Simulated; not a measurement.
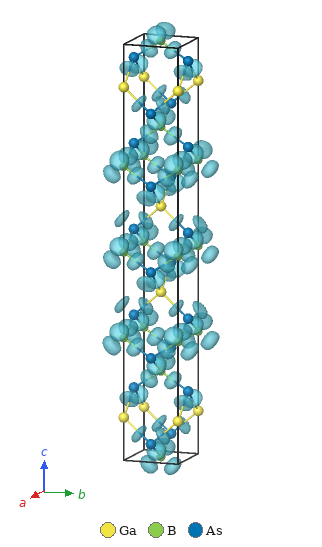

The picture shows: Ga₂B₃As₅. Isosurface of the electron localisation function at 0.7 (cyan), seen slightly off an axis. Core shells and regions of very low density are left out. Sticks mark near contacts.

Space group I-4m2; a structure generated by program, which may or may not match a known phase.

Method: DFT PBE, scalar-relativistic, plane waves, PAW.

In a PAW calculation such maps are meaningful between the atoms, not at the nuclei.

The calculation's input:

```
crystal:
  lattice:
    - [-1.8134200106, 1.8134200106, 13.2581856372]
    - [1.8134200106, -1.8134200106, 13.2581856372]
    - [1.8134200106, 1.8134200106, -13.2581856372]
  atoms:
    - { symbol: Ga, position: [0.896908165, 0.896908165, 0.0] }
    - { symbol: Ga, position: [0.103091835, 0.103091835, 0.0] }
    - { symbol: B, position: [0.5, 0.5, 0.0] }
    - { symbol: B, position: [0.7060472564, 0.7060472564, 0.0] }
    - { symbol: B, position: [0.2939527436, 0.2939527436, 0.0] }
    - { symbol: As, position: [0.5435841413, 0.0435841413, 0.5] }
    - { symbol: As, position: [0.1625908152, 0.6625908152, 0.5] }
    - { symbol: As, position: [0.75, 0.25, 0.5] }
    - { symbol: As, position: [0.3374091848, 0.8374091848, 0.5] }
    - { symbol: As, position: [0.9564158587, 0.4564158587, 0.5] }
basis:
  ecutwfc: 420
kpoints:
  mp_grid: { grid: [14, 14, 14] }
hamiltonian:
  xc: pbe
scf:
  occupations: { method: gaussian, width: 0.02 }
output:
  forces: true
  stress: true
  eigenvalues: true
  write_density: true
  write_potential: true
  elf: true
  volumetric_format: npy
relax:
  adjacent_minimum: "off"
  f_tol: 0.01
  max_steps: 80
  cell: { stress_tol: 0.05 }
```

Command:

```sh
dft run input.yaml --threads 4 --pin off --max-ram 8192MiB --backend cpu --events-out ev --progress --plain --runs-dir out
```

Below, planes, directions and counts refer to the conventional cell (a = 3.62 Å, b = 3.62 Å, c = 26.56 Å, α = 90.00°, β = 90.00°, γ = 90.00°).

The fields are those of the run's last geometry, not of the input's.

Where are the electrons localised?

Answer. The surface consists of 24 regions between bonded As–B atoms (shared pairs) and 16 regions between bonded As–Ga atoms (shared pairs), counted in one cell of 20 atoms. Any copies at cell faces, edges or corners count once.

Values along some short contacts:
B–As (2.15 Å): the ELF peaks at about 0.90 between the atoms (a shared electron pair). Ga–As (2.40 Å): the ELF peaks at about 0.80 between the atoms: a covalent bond.

Time and hardware: the PBE cell relaxation behind this (10 atoms in its input) took 8.8 min on 4 threads of Intel Xeon at 2.5 GHz (Skylake/Cascade Lake), with a peak memory of 2.1 GiB. The host was shared, so the time is rough. The program was a development build.
